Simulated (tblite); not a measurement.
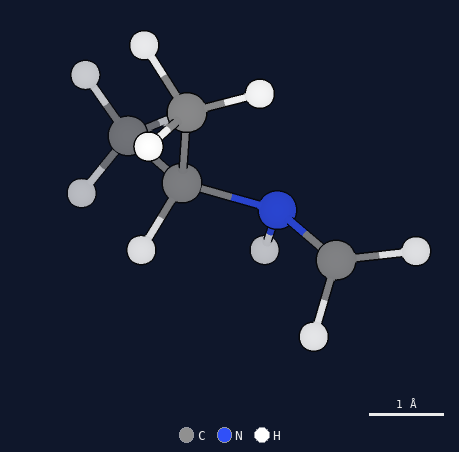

This is the input geometry for a relaxation of C4H10N (multiplicity 2). A ball-and-stick model, seen from a free direction.

All numbers below come from GFN2-xTB geometry optimisation, gas phase (tblite).

```xyz
15

C     2.0756    0.2187   -0.3372
N     0.8772   -0.5536   -0.4861
C    -0.2138   -0.0513    0.3179
C    -0.6275    1.3699   -0.0499
C    -1.3728   -1.0137    0.0980
H     2.6041    0.0459    0.6144
H     2.7458    0.2164   -1.2165
H     0.9792   -1.5671   -0.2377
H     0.0714   -0.0702    1.3965
H    -0.5347    2.0215    0.8579
H    -1.7186    1.3360   -0.3257
H    -0.0442    1.8240   -0.8320
H    -1.1944   -1.6127   -0.8209
H    -2.2906   -0.4361    0.0585
H    -1.3611   -1.7196    0.9409
```

> Where does the relaxation end?

Over 140 geometry steps the energy falls by 1.184 eV. The largest move after the best rigid fit is that of H8, 1.39 Å. Largest moves by element: H 1.39 Å, C 0.28 Å, N 0.11 Å. Some distances before and after: C1–N2 1.433 → 1.388 Å, C4–H11 1.126 → 1.089 Å, N2–H8 1.048 → 1.013 Å, C4–H10 1.121 → 1.087 Å. Among the angles between lasting bonds that change: C3–N2–H8 106.1° → 112.9°, C1–N2–C3 112.7° → 119.2°, C3–C4–H12 114.9° → 109.8°. Among other motions, groups turn about C3–C4 by about 60°, C3–C5 by about 45°.

Step by step:

| step | E − E(0), eV |
| --- | --- |
| 0 | 0.0000 |
| 1 | -0.1602 |
| 2 | -0.2630 |
| 3 | -0.3238 |
| 4 | -0.3799 |
| 5 | -0.4060 |
| 6 | -0.4386 |
| 7 | -0.4779 |
| 8 | -0.5221 |
| 9 | -0.5729 |
| 10 | -0.6302 |
| 17 | -0.8463 |
| 24 | -0.9349 |
| 31 | -0.9612 |
| 37 | -0.9962 |
| 44 | -1.0385 |
| 51 | -1.0585 |
| 58 | -1.0671 |
| 65 | -1.0702 |
| 72 | -1.0766 |
| 78 | -1.0846 |
| 85 | -1.1035 |
| 92 | -1.1398 |
| 99 | -1.1540 |
| 106 | -1.1641 |
| 113 | -1.1707 |
| 119 | -1.1788 |
| 126 | -1.1822 |
| 133 | -1.1831 |
| 140 | -1.1840 |

The structure at the end:

```xyz
15

C     2.1742   -0.0084   -0.2585
N     0.9139   -0.5752   -0.3896
C    -0.1882   -0.0281    0.3714
C    -0.6552    1.3259   -0.1791
C    -1.3338   -1.0375    0.3793
H     2.4625    0.2732    0.7378
H     2.9308   -0.3828   -0.9219
H     0.6649   -0.7872   -1.3479
H     0.1772    0.1150    1.3949
H    -1.4330    1.7466    0.4528
H    -1.0511    1.2089   -1.1866
H     0.1833    2.0178   -0.2143
H    -1.7168   -1.1826   -0.6292
H    -2.1447   -0.6818    1.0090
H    -0.9883   -1.9954    0.7600
```

The end point in the same view:

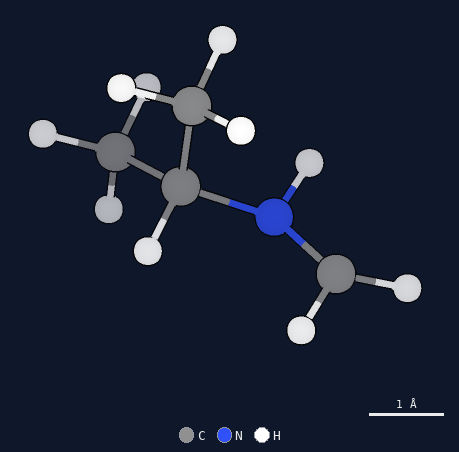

Cost: the GFN2-xTB geometry optimisation behind this (15 atoms in its input) took 0.64 s of wall time on one thread of Arm Neoverse V1, with a peak memory of 0.17 GiB. The host was shared with other jobs, which can slow a run.
